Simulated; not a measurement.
```xyz
7
charge 1, multiplicity 1
F    -1.8076    0.2160    0.0034
C    -0.6297   -0.2271   -0.5000
Si    0.7923    0.2610    0.5879
H    -0.6318   -1.3255   -0.6081
H    -0.4543    0.1742   -1.5131
H     0.5688    1.0327    1.8240
H     2.1624   -0.1313    0.2059
```

What structure does this define?

Formula CH4FSi(+). SMILES: `FC[SiH2+]`. It has no ring. Among its groups: C–F bond, Si–H bond. The point group is Cs. Coordination: 1 C tetrahedral; 1 Si trigonal planar.

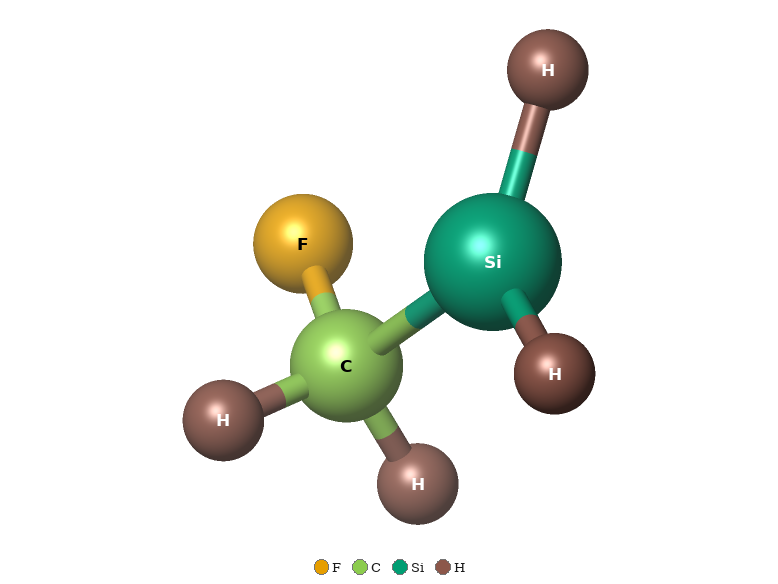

Simulated data, not a measurement (program: the program).

Run time: the PBE-D4/def2-TZVPP run behind this (7 atoms in its input) needed 0.7 s of wall time on 2 threads of Intel Xeon 6975P-C. The host was shared with other jobs. The program was a development build.
